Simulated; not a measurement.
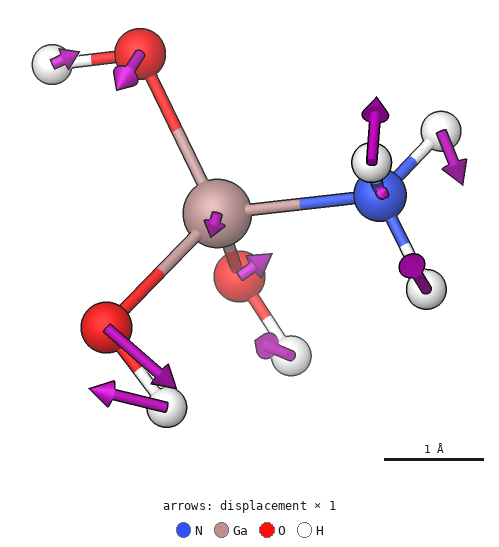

A relaxation of GaNH6O3 (coarse preliminary run). The starting structure is drawn; purple arrows show the displacements, at their true length. The two geometries are superimposed by the best rigid fit.

The picture is a ball-and-stick view, seen at a tilt.

The start comes from a force field.

Theory: RKS PBE-D4/def2-SVP.

Input
```yaml
crystal:
  periodic: [false, false, false]
  atoms:
    - {symbol: N, position_ang: [-1.223500, 0.491600, 0.534200]}
    - {symbol: Ga, position_ang: [0.439300, -0.163400, 0.046400]}
    - {symbol: O, position_ang: [1.451200, -0.288400, 1.532500]}
    - {symbol: O, position_ang: [1.318400, 0.970700, -1.160800]}
    - {symbol: O, position_ang: [0.243600, -1.825500, -0.718400]}
    - {symbol: H, position_ang: [-1.164200, 1.498900, 0.948900]}
    - {symbol: H, position_ang: [-1.708100, -0.096400, 1.214000]}
    - {symbol: H, position_ang: [-1.833200, 0.630200, -0.335800]}
    - {symbol: H, position_ang: [2.349000, -0.637300, 1.262300]}
    - {symbol: H, position_ang: [0.592600, 1.039500, -1.873200]}
    - {symbol: H, position_ang: [-0.399800, -1.677000, -1.429500]}
basis:
  gaussian: {orbitals: def2-SVP}
hamiltonian: {xc: pbe, dispersion: d4}
relax: {f_tol: 0.03, max_steps: 200}
```

Command:
```bash
dft run in.yaml --threads 4 --pin off --events-out ev --progress --plain --max-ram 10444MiB
```

> Describe the change and its energy.

After 17 accepted moves (22 points after the start) the energy has fallen by 1.219 eV. Largest force component: 4.3 eV/Å at the start, 0.0037 eV/Å at the end. The line search rejected the trial steps at points 6, 11, 14, 16, 17 of the run, counted from 0. The forces were under the threshold at step 15 (counted from 0), but the run went on from there. The largest move after the best rigid fit is that of O4, 0.96 Å. Largest moves by element: O 0.96 Å, H 0.86 Å, Ga 0.27 Å, N 0.13 Å. Among the contacts that change: N1–Ga2 1.853 → 2.101 Å, N1–H6 1.091 → 1.028 Å, O4–H10 1.019 → 0.974 Å, Ga2–O4 1.875 → 1.830 Å. Bond angles that change, for instance: N1–Ga2–O4 112.1° → 97.2°, Ga2–O4–H10 99.0° → 110.1°, N1–Ga2–O5 109.5° → 98.9°. Among other motions, groups turn about N1–Ga2 by about 60°.

Cost: a run of the calculation behind this (11 atoms in its input) took 23 s of wall time on 4 threads of Intel Xeon Platinum 8488C. The host was shared with other jobs. The program was a development build.
